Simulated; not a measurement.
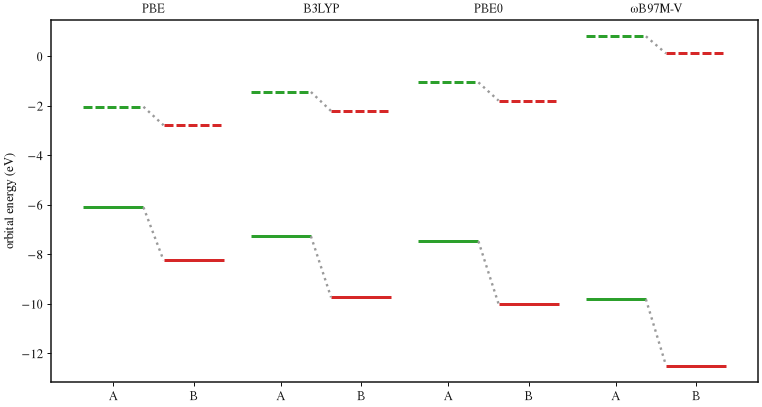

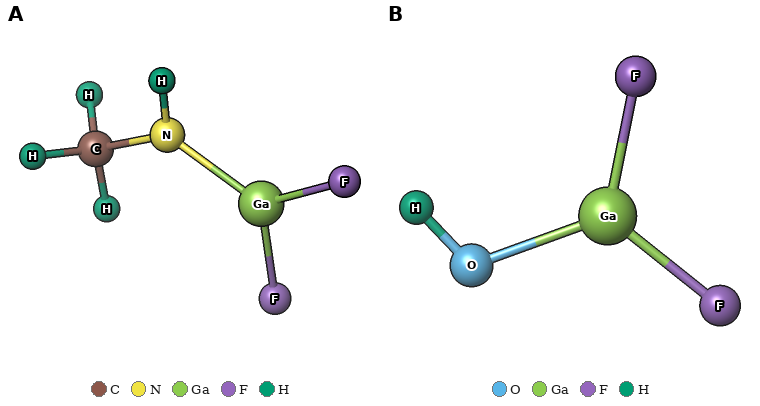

One change: A, CH₄F₂GaN (SMILES C[NH][Ga]([F])[F]), becomes B, GaHOF₂ (SMILES [OH][Ga]([F])[F]). CH₄N (bound through N) on Ga is replaced by OH. HOMO (solid) and LUMO (dashed) computed in def2-TZVPP at PBE0-D4/def2-TZVP geometries, both minima by their frequencies, gas phase. Empty levels above zero depend strongly on the basis.

### What does the change do to HOMO and LUMO?

PBE: the HOMO falls by 2.15 eV, the LUMO falls by 0.74 eV, and the separation goes from 4.06 to 5.46 eV. B3LYP: the HOMO falls by 2.47 eV, the LUMO falls by 0.77 eV, and the separation goes from 5.83 to 7.53 eV. PBE0: the HOMO falls by 2.53 eV, the LUMO falls by 0.73 eV, and the separation goes from 6.42 to 8.21 eV. ωB97M-V: the HOMO falls by 2.68 eV, the LUMO falls by 0.69 eV, and the separation goes from 10.63 to 12.61 eV.

### Do the functionals agree on the effect?

They agree on the direction for both levels; the HOMO shift lies between −2.68 and −2.15 eV and the LUMO shift between −0.77 and −0.69 eV, while the separations themselves differ by up to 7.1 eV between functionals.

Note: one conformer of each flexible molecule.
